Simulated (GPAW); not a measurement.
**MgI2 (2H monolayer): G0W0 on several meshes in GPAW**

Wanted: mesh dependence and cost of G0W0 for MgI2 (2H monolayer).

Main program and level: GPAW 26.7.0; LDA and many-body steps on it, plane waves.

### Step 1. Starting point

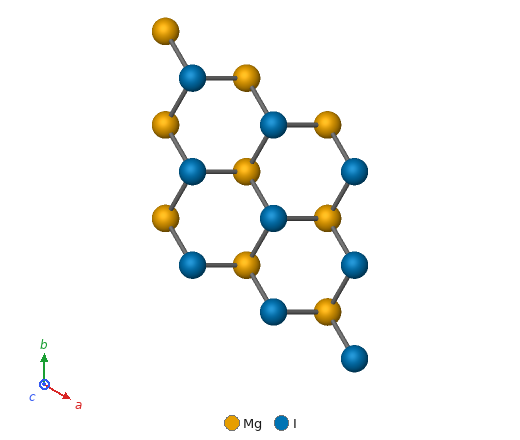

The cell as given, from above (magnesium orange, iodine blue). 3×3×1 cells are drawn.

The cell holds 3 atoms: 1 Mg and 2 I. Cell: a = 3.981 Å, b = 3.981 Å, c = 14.600 Å, α = 90.0°, β = 90.0°, γ = 120.0°. Vacuum lies along c.

As a file:

```xyz
3
Lattice="3.9807 0.0000 0.0000 -1.9903 3.4474 0.0000 0.0000 0.0000 14.6000" Properties=species:S:1:pos:R:3
Mg    0.0000    2.2982    7.3000
I     1.9903    1.1491    9.1214
I     1.9903    1.1491    5.4786
```

The structure was relaxed with LDA. The runs that relaxed it are not among those shown. Spin-orbit coupling is left out unless a step names it.

### Step 2. Empty states on the mesh, 9×9×1 mesh, 335 bands

This step: GPAW 26.7.0; DFT, LDA, plane waves, PAW.

The sums over transitions need many empty states on a uniform mesh; this step solves for them.

File run.py:

```python
import json
import numpy as np
from gpaw.mpi import world
from gpaw import GPAW

calc = GPAW('gs.gpw').fixed_density(kpts={'size': (9, 9, 1), 'gamma': True},
    parallel={'domain': 1, 'band': 1},
    txt='nscf.txt')
calc.diagonalize_full_hamiltonian(nbands=335)
calc.write('full.gpw', mode='all')
res = {}
kpts = calc.get_ibz_k_points()
res['kpts'] = kpts
res['eigenvalues'] = [calc.get_eigenvalues(kpt=k) for k in range(len(kpts))]
res['n_electrons'] = calc.get_number_of_electrons()

if world.rank == 0:
    with open('result.json', 'w') as f:
        json.dump(res, f, default=lambda x: x.tolist())
```

Run with:

```sh
$ mpirun -n 4 gpaw python run.py
```

Numbers of over 12 decimals in the logs are rounded to 6 here.

Output:

```text
Diagonalizing LCAO Hamiltonian
Converting LCAO to pw mode
convergence criteria:
- Maximum integral of absolute [eigenst]ate change: 4e-08 eV^2 / valence electron
maximum number of iterations: 100

SCF iterations
|iter     |     time |      energy | eigst |  dens |
|iter:   1|  |             | +0.48 |       |
|iter:   2|  |             | +0.02 |       |
|iter:   3|  |             | -0.93 |       |
[...]
|iter:  11|  |             | -6.89 |       |
|iter:  12|  |             | -7.35 |       |
|iter:  13|  |             | -7.58c|       |
SCF steps: 13
  __  _  _
 | _ |_)|_||  |
 |__||  | ||/\| - 26.7.0

Input parameters:
  mode=PW(ecut=450.000000),
  convergence={'density': 1e-06, 'bands': -3},
  gpts=array([20, 20, 72]),
  kpts=MonkhorstPack(size=(9, 9, 1), gamma=True),
  maxiter=100,
  nbands=19,
  occupations=Occupations(name='fermi-dirac', width=0.001, fixmagmom=False),
  parallel={'domain': 1, 'band': 1},
  xc=XC(name='LDA')
Matrix size: 4323x4323
# Writing to full.gpw (mode='all')
  [... matrices ...]

timing:  # [seconds]
  Total: 237.777  # ━━━━━━━━━━━━━━━━━━━━━━━━━━━━━━━━━━━━━━━━━━━━━━━━━━━━━━━━━
```

It took 4.1 min on 4 MPI ranks of Arm Neoverse V1, shared host; peak memory 6.9 GiB; 16 min of CPU time.

This step gave:

```yaml
gap: 2.867 eV
k_of_the_valence_top: 0, 0, 0
k_of_the_conduction_bottom: 0.4444, 0, 0
least_direct_gap: 3.040 eV
k_points_computed: 12
lowest_point_of_the_top_converged_band_above_the_valence_top: 78.5774 eV
```

On this mesh the gap is 2.867 eV.

### Step 3. 9×9×1

Now the one-shot GW correction: screening in the RPA, then the self-energy of the levels asked for.

This step: G0W0 on LDA, plane waves, PAW.

File run.py:

```python
import json
import numpy as np
from gpaw.mpi import world
from gpaw.response.g0w0 import G0W0

gw = G0W0('full.gpw',
    filename='gw',
    kpts=[0, 9],
    bands=(10, 14),
    ecut=48,
    nbands=151,
    truncation='2D',
    integrate_gamma='sphere',
    q0_correction=True,
    frequencies={'type': 'nonlinear', 'domega0': 0.15, 'omega2': 15.0},
    eta=0.1,
    nblocksmax=True)
gw.calculate()
res = {mode: {k: v for k, v in r.items() if k != 'sigma_eskwn'}
       for mode, r in gw.all_results.items()}

if world.rank == 0:
    with open('result.json', 'w') as f:
        json.dump(res, f, default=lambda x: x.tolist())
```

Run with:

```sh
$ mpirun -n 4 gpaw python run.py
```

Output:

```text
Using integrator: PointIntegrator
NonLinearFrequencyDescriptor(from 0.000 to 121.535 eV, 187 points)
Nonperiodic BCs:  [False False  True]
Using integrator: PointIntegrator
NonLinearFrequencyDescriptor(from 0.000 to 121.535 eV, 187 points)
Nonperiodic BCs:  [False False  True]
Applying analytical 2D correction to W:
    Evaluating Gamma point contribution to W on a 15x15x1 grid
  ___  _ _ _
 |   || | | |
 | | || | | |
 |__ ||_____|
 |___|

BZ k-points: Symmetries present (total): 12

  [... matrices ...]
81 k-points: 9 x 9 x 1 Monkhorst-Pack grid
12 k-points in the irreducible part of the Brillouin zone
       k-points in crystal coordinates                weights
   0:     0.00000000    0.00000000    0.00000000          1/81
   1:     0.11111111    0.00000000    0.00000000          6/81
   2:     0.22222222   -0.11111111    0.00000000          6/81
   3:     0.22222222    0.00000000    0.00000000          6/81
   4:     0.33333333   -0.11111111    0.00000000         12/81
   5:     0.33333333    0.00000000    0.00000000          6/81
   6:     0.33333333    0.33333333    0.00000000          2/81
   7:     0.44444444   -0.22222222    0.00000000          6/81
   8:     0.44444444   -0.11111111    0.00000000         12/81
   9:     0.44444444    0.00000000    0.00000000          6/81
          ...
  11:     0.44444444    0.44444444    0.00000000          6/81

Distributing spins, k-points and bands (1 x 2 x 4) over 1 process
Number of blocks: 4

Quasi particle states:
k-points (IBZ indices): [0, 9]
Band range: (10, 14)
  [... matrices ...]
Computational parameters:
Plane wave cut-off: 48 eV
Number of bands: 151
Coulomb cutoff: 2D
Broadening: 0.1 eV

fxc modes: GW
Kernel: RPA
Using full-frequency real axis integration
Summing all q:

Calculating screened Coulomb potential
2D Coulomb truncation
NonLinearFrequencyDescriptor(from 0.000 to 121.535 eV, 187 points)
Removing empty qpoint cache files...

Calculating chi0 body with:
    Ground state adapter containing:
    Number of spins: 1
    Number of kpoints: 81
    Number of irreducible kpoints: 12
    Number of completely occupied states: 12
    Number of partially occupied states: 12
    Occupied states memory: 5.2734375 M / cpu

    Linear response parametrization:
    q_c: [0.0, 0.0, 0.0]
    Number of frequency points: 187
    Planewave cutoff: 48.0
    Number of bands: 151
    Number of planewaves: 149
    Broadening (eta): 0.1
    comm.size: 4
    kncomm.size: 1
    blockcomm.size: 4

    Memory estimate of potentially large arrays:
        chi0_wGG: 15.837048 M / cpu
Integrating chi0 body.

Symmetries of q_c:
    Direct symmetries (Uq -> q): 12
    Indirect symmetries (TUq -> q): 12
In total 24 allowed symmetries.

  [... matrices ...]
12 groups of equivalent kpoints. 85.185185% reduction.

Integral kind: spectral function
Integrating chi0 head and wings.

Symmetries of q_c:
    Direct symmetries (Uq -> q): 12
    Indirect symmetries (TUq -> q): 12
In total 24 allowed symmetries.

  [... matrices ...]
12 groups of equivalent kpoints. 85.185185% reduction.

Integral kind: spectral function wings

Calculating chi0 body with:
    Ground state adapter containing:
    Number of spins: 1
    Number of kpoints: 81
    Number of irreducible kpoints: 12
    Number of completely occupied states: 12
    Number of partially occupied states: 12
    Occupied states memory: 5.2734375 M / cpu

[... the further q-points ...]

Results:
f:      Occupation numbers
eps:     KS-eigenvalues [eV]
vxc:     KS vxc [eV]
exx:     Exact exchange [eV]
sigma:   Self-energies [eV]
dsigma:  Self-energy derivatives
Z:       Renormalization factors
qp:      QP-energies [eV]

k-point 0 (0): (0.000, 0.000, 0.000)                GW
band       f     eps     vxc     exx   sigma  dsigma       Z      qp
                                                                   GW
  10   1.000  -1.648 -15.740 -17.986   1.464  -0.247   0.802  -2.275
  11   1.000  -1.648 -15.740 -17.986   1.464  -0.247   0.802  -2.275
  12   0.000   1.391 -11.166  -6.957  -2.567  -0.213   0.825   2.745
  13   0.000   3.468  -9.465  -5.243  -2.711  -0.203   0.831   4.724

k-point 1 (9): (0.444, 0.000, 0.000)                GW
band       f     eps     vxc     exx   sigma  dsigma       Z      qp
                                                                   GW
  10   1.000  -2.432 -14.891 -17.442   1.595  -0.268   0.789  -3.186
  11   1.000  -2.286 -14.640 -17.296   1.582  -0.256   0.796  -3.142
  12   0.000   1.218 -10.536  -6.323  -2.574  -0.224   0.817   2.557
  13   0.000   1.914  -9.212  -4.974  -2.856  -0.220   0.820   3.046
```

Run time: 2.7 min. Hardware: 4 MPI ranks; peak memory 2.1 GiB; 11 min of CPU time.

Numbers from this step:

```yaml
g0w0_gap_on_the_points_computed: 4.832 eV
least_direct_g0w0_gap_on_the_computed_points: 5.020 eV
z_at_the_valence_top: 0.8016
z_at_the_conduction_bottom: 0.8169
starting_gap_on_the_mesh: 2.867 eV
k_of_the_valence_top: 0, 0, 0
k_of_the_conduction_bottom: 0.4444, 0, 0
```

The gap on the mesh goes from 2.87 eV to 4.83 eV, a correction of +1.97 eV.

### Step 4. Empty states on the mesh, 6×6×1 mesh, 161 bands

This step: DFT, LDA, plane waves, PAW.

File run.py:

```python
import json
import numpy as np
from gpaw.mpi import world
from gpaw import GPAW

calc = GPAW('gs.gpw').fixed_density(kpts={'size': (6, 6, 1), 'gamma': True},
    nbands=187,
    convergence={'bands': 161},
    txt='nscf.txt')
calc.write('full.gpw', mode='all')
res = {}
kpts = calc.get_ibz_k_points()
res['kpts'] = kpts
res['eigenvalues'] = [calc.get_eigenvalues(kpt=k) for k in range(len(kpts))]
res['n_electrons'] = calc.get_number_of_electrons()

if world.rank == 0:
    with open('result.json', 'w') as f:
        json.dump(res, f, default=lambda x: x.tolist())
```

Run with:

```sh
$ mpirun -n 4 gpaw python run.py
```

Output:

```text
Diagonalizing LCAO Hamiltonian
Converting LCAO to pw mode
convergence criteria:
- Maximum integral of absolute [eigenst]ate change: 4e-08 eV^2 / valence electron
maximum number of iterations: 100

SCF iterations
|iter     |     time |      energy | eigst |  dens |
|iter:   1|  |             | +4.23 |       |
|iter:   2|  |             | +2.99 |       |
|iter:   3|  |             | +1.89 |       |
[...]
|iter:  14|  |             | -7.02 |       |
|iter:  15|  |             | -7.26 |       |
|iter:  16|  |             | -7.72c|       |
SCF steps: 16
  __  _  _
 | _ |_)|_||  |
 |__||  | ||/\| - 26.7.0

Input parameters:
  mode=PW(ecut=450.000000),
  convergence={'bands': 161},
  gpts=array([20, 20, 72]),
  kpts=MonkhorstPack(size=(6, 6, 1), gamma=True),
  maxiter=100,
  nbands=187,
  occupations=Occupations(name='fermi-dirac', width=0.001, fixmagmom=False),
  parallel={},
  xc=XC(name='LDA')
# Writing to full.gpw (mode='all')
  [... matrices ...]

timing:  # [seconds]
  Total: 0.049  # ━━━━━━━━━━━━━━━━━━━━━━━━━━━━━━━━━━━━━━━━━━━━━━━━━━━━━━━━━━━
```

The job ended after 48 s (4 MPI ranks; peak memory 0.99 GiB).

This step gave:

| Item | Value |
| --- | --- |
| gap | 2.781 eV |
| k of the valence top | 0, 0, 0 |
| k of the conduction bottom | 0.5, 0.5, 0 |
| least direct gap | 3.040 eV |
| k points computed | 7 |
| lowest point of the top converged band, above the valence top | 47.02 eV |

On this mesh the gap is 2.781 eV.

### Step 5. 6×6×1

This step: G0W0 on LDA, plane waves, PAW.

File run.py:

```python
import json
import numpy as np
from gpaw.mpi import world
from gpaw.response.g0w0 import G0W0

gw = G0W0('full.gpw',
    filename='gw',
    kpts=[0, 6],
    bands=(10, 14),
    ecut=48,
    nbands=151,
    truncation='2D',
    integrate_gamma='sphere',
    q0_correction=True,
    frequencies={'type': 'nonlinear', 'domega0': 0.15, 'omega2': 15.0},
    eta=0.1,
    nblocksmax=True)
gw.calculate()
res = {mode: {k: v for k, v in r.items() if k != 'sigma_eskwn'}
       for mode, r in gw.all_results.items()}

if world.rank == 0:
    with open('result.json', 'w') as f:
        json.dump(res, f, default=lambda x: x.tolist())
```

Run with:

```sh
$ mpirun -n 4 gpaw python run.py
```

Output:

```text
Using integrator: PointIntegrator
NonLinearFrequencyDescriptor(from 0.000 to 121.535 eV, 187 points)
Nonperiodic BCs:  [False False  True]
Using integrator: PointIntegrator
NonLinearFrequencyDescriptor(from 0.000 to 121.535 eV, 187 points)
Nonperiodic BCs:  [False False  True]
Applying analytical 2D correction to W:
    Evaluating Gamma point contribution to W on a 23x23x1 grid
  ___  _ _ _
 |   || | | |
 | | || | | |
 |__ ||_____|
 |___|

BZ k-points: Symmetries present (total): 12

  [... matrices ...]
36 k-points: 6 x 6 x 1 Monkhorst-Pack grid + [1/12,1/12,0.000000]
7 k-points in the irreducible part of the Brillouin zone
       k-points in crystal coordinates                weights
   0:     0.00000000    0.00000000    0.00000000          1/36
   1:     0.16666667    0.00000000    0.00000000          6/36
   2:     0.33333333   -0.16666667    0.00000000          6/36
   3:     0.33333333    0.00000000    0.00000000          6/36
   4:     0.33333333    0.33333333    0.00000000          2/36
   5:     0.50000000    0.33333333    0.00000000         12/36
   6:     0.50000000    0.50000000    0.00000000          3/36

Distributing spins, k-points and bands (1 x 2 x 4) over 1 process
Number of blocks: 4

Quasi particle states:
k-points (IBZ indices): [0, 6]
Band range: (10, 14)
  [... matrices ...]
Computational parameters:
Plane wave cut-off: 48 eV
Number of bands: 151
Coulomb cutoff: 2D
Broadening: 0.1 eV

fxc modes: GW
Kernel: RPA
Using full-frequency real axis integration
Summing all q:

Calculating screened Coulomb potential
2D Coulomb truncation
NonLinearFrequencyDescriptor(from 0.000 to 121.535 eV, 187 points)
Removing empty qpoint cache files...

Calculating chi0 body with:
    Ground state adapter containing:
    Number of spins: 1
    Number of kpoints: 36
[...]
q_c: [1.3877787807814457e-17, 1.3877787807814457e-17, 0.0]
    Number of frequency points: 187
    Planewave cutoff: 48.0
    Number of bands: 151
    Number of planewaves: 149
    Broadening (eta): 0.1
    comm.size: 4
    kncomm.size: 1
    blockcomm.size: 4

    Memory estimate of potentially large arrays:
        chi0_wGG: 15.837048 M / cpu
Integrating chi0 body.

Symmetries of q_c:
    Direct symmetries (Uq -> q): 12
    Indirect symmetries (TUq -> q): 12
In total 24 allowed symmetries.

  [... matrices ...]
7 groups of equivalent kpoints. 80.555556% reduction.

Integral kind: spectral function
Integrating chi0 head and wings.

Symmetries of q_c:
    Direct symmetries (Uq -> q): 12
    Indirect symmetries (TUq -> q): 12
In total 24 allowed symmetries.

  [... matrices ...]
7 groups of equivalent kpoints. 80.555556% reduction.

Integral kind: spectral function wings

Calculating chi0 body with:
    Ground state adapter containing:
    Number of spins: 1
    Number of kpoints: 36
    Number of irreducible kpoints: 7
    Number of completely occupied states: 12
    Number of partially occupied states: 12
[... the further q-points ...]

Results:
f:      Occupation numbers
eps:     KS-eigenvalues [eV]
vxc:     KS vxc [eV]
exx:     Exact exchange [eV]
sigma:   Self-energies [eV]
dsigma:  Self-energy derivatives
Z:       Renormalization factors
qp:      QP-energies [eV]

k-point 0 (0): (0.000, 0.000, 0.000)                GW
band       f     eps     vxc     exx   sigma  dsigma       Z      qp
                                                                   GW
  10   1.000  -1.648 -15.740 -17.997   1.480  -0.249   0.801  -2.270
  11   1.000  -1.648 -15.740 -17.997   1.480  -0.249   0.801  -2.270
  12   0.000   1.391 -11.166  -6.936  -2.597  -0.223   0.818   2.727
[...]
k-point 1 (6): (0.500, 0.500, 0.000)                GW
band       f     eps     vxc     exx   sigma  dsigma       Z      qp
                                                                   GW
[...]
12   0.000   1.133 -10.405  -6.217  -2.576  -0.224   0.817   2.450
  13   0.000   1.870  -9.235  -4.994  -2.868  -0.222   0.818   2.994
```

Elapsed: 51 s, on 4 MPI ranks; peak memory 1.5 GiB.

Numbers from this step:

| Quantity | Value |
| --- | --- |
| G0W0 gap on the points computed | 4.720 eV |
| least direct G0W0 gap on the computed points | 4.997 eV |
| Z at the valence top | 0.8008 |
| Z at the conduction bottom | 0.8170 |
| starting gap on the mesh | 2.781 eV |
| k of the valence top | 0, 0, 0 |
| k of the conduction bottom | 0.5, 0.5, 0 |

Against G0W0 in GPAW (9×9×1 mesh, 151 bands, screening to 48 eV, full frequency, Hilbert transform), the gap moves by −0.112 eV.

### Step 6. The runs together

Times are wall times on 4 MPI ranks of Arm Neoverse V1, shared host, good to a factor of about two.

| run | mesh | bands | screening cutoff (eV) | DFT gap (eV) | gap on the mesh (eV) | direct (eV) | time |
| --- | --- | --- | --- | --- | --- | --- | --- |
| 9×9×1 | 9×9×1 | 151 | 48 | 2.867 | 4.832 | 5.020 | 2.7 min |
| 6×6×1 | 6×6×1 | 151 | 48 | 2.781 | 4.720 | 4.997 | 51 s |

### Step 7. Results

| Property | Result |
| --- | --- |
| 9×9×1 | 4.832 eV |
| 6×6×1 | 4.720 eV |
| known limits | not at the basis limit; no spin-orbit coupling |

In words: 6×6×1: −0.112 eV against 9×9×1, −0.085 eV of it in the start. Bands and cutoff are finite, so the gap is not at the basis limit. The miss can reach some tenths of an eV and take either sign; the mesh is an error of its own. These stock PAW sets were not made for GW; the filled d or f shell of I lies in the frozen core, which bears on start and correction. In the G0W0 runs levels were corrected at 2 k points alone, so a gap called «on the mesh» is the least over those, and an edge elsewhere would be missed. The many-body steps are scalar-relativistic: spin-orbit coupling is not in them.

[Paths, hosts, dates, memory and timing lines, banners, echoed tables and standing remarks are left out of the program output.]

[Logs are printed without paths, hosts, clocks, repeated set-up lines and the standing remarks that a program may print on its own settings, such as how far it seeks lower states.]

[Runs of the session that timed out or met a known fault of the program may be left out.]

[Hosts, paths, dates, database ids (printed as entryN), source tags and the programs' standing remarks are cut or masked in the printed files.]
